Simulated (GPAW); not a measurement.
# Bands of GeI₂ along high-symmetry lines

A single layer of GeI₂ with a hexagonal cell, 3.5 Å from its lowest to its highest nuclei, a = 4.125 Å in the plane. The plot shows bands calculated in GPAW with the LDA functional (a plane-wave cutoff of 450 eV). Dots are the computed points. Zero is the top of the valence band.

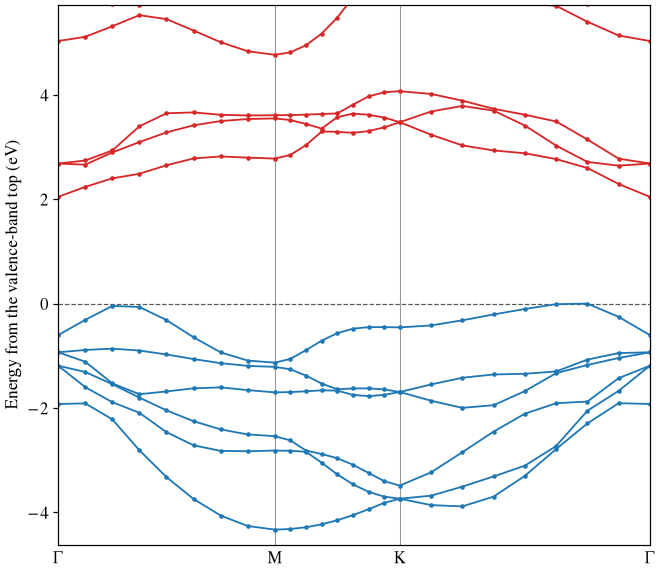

On the lines shown, the highest filled state is between Γ and K (about 25 % of the way from Γ), the lowest empty one at Γ. That makes an indirect gap of 2.05 eV. Vertical transitions start at 2.44 eV, between Γ and M (about 25 % of the way from Γ). The top valence bands (6 of them) reach down to −4.3 eV. LDA as a rule gives too small a gap, so the measured one is probably larger. Spin–orbit coupling is left out.

Wall times in the study that this comes from, which may hold more runs than are used here (GPAW, LDA, GeI2, 3 atoms, cutoff 450 eV), all on 4 MPI ranks of Arm Neoverse V1, shared host:

| run | k-mesh | wall time |
| --- | --- | --- |
| SCF | 9×9×1 | 7.1 s |
| bands | – | 12 s |

Each time is that of one step. Some steps read the files of earlier runs, which need not all be listed here.
